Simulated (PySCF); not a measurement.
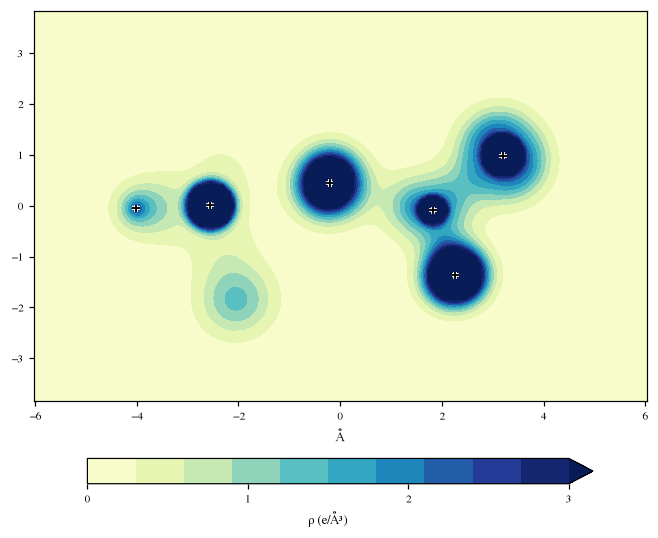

The electron density on a plane through atoms (crosses mark nuclei in the plane).

The calculation used PBE0-D3(BJ)/def2-SVPD, SCF density, gas phase in PySCF.

Candidates:
A. C₂H₈Ge···H₄N₂ (SMILES [CH3][GeH2][CH3].NN)
B. C₄H₂O₃···BrF (SMILES O=C1C=CC(=O)O1.FBr)
C. C₃H₄ClFO···ClH₃Si (SMILES FC1(Cl)COC1.[SiH3]Cl)

> Which system is this?

Candidate C: C₃H₄ClFO···ClH₃Si on the plane of atoms F1, C2 and Cl3, which holds F, C, Cl, O, Si and H. Si11···O5 (2.39 Å): the density falls to about 0.21 e/Å³ on the way. C–F (1.35 Å): ρ at the midpoint is about 2.3 e/Å³, with its minimum of 1.7 e/Å³ about 0.5 Å from C.

Time and hardware: 3 timed runs behind this (inputs of 11 to 17 atoms) took 34 s to 1.9 min of wall time each, on one thread of various Arm Neoverse and Intel Xeon processors. The hosts were shared, so the times are rough.
